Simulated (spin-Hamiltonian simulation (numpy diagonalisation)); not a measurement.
# Energy levels of a phosphorus-centred radical in a magnetic field

Levels of a spin Hamiltonian for a phosphorus-centred radical with the field along x. Spin S = 1/2; g = 2.0099; A⊥(³¹P) = 1398 MHz and A∥(³¹P) = 1490 MHz.

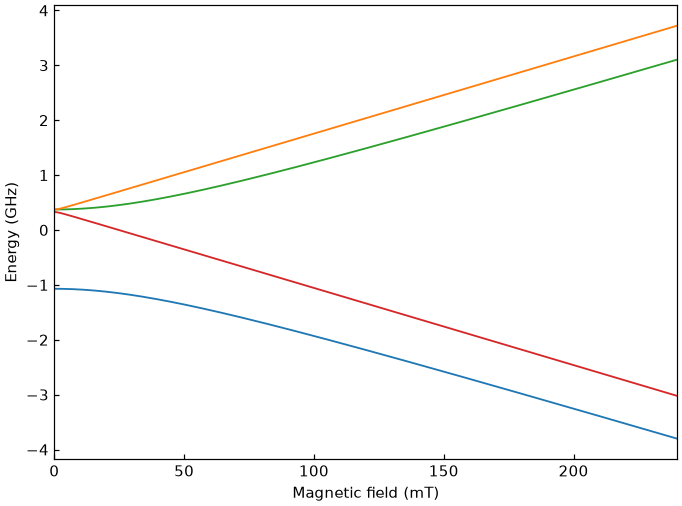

The diagram has 4 levels: 2S + 1 = 2 for the electron spin times 2I + 1 = 2 for the ³¹P nucleus. At zero field they fall into three groups between 0 and 1440 MHz above the lowest. The splitting comes from the hyperfine coupling alone. Towards strong fields the slopes approach ±g μ_B/2h = ±14.1 GHz/T. Within each bundle neighbouring levels end up about |A|/2 = 699 MHz apart, with A the hyperfine coupling along x.

Unless a measurement is named, the values are calculated.
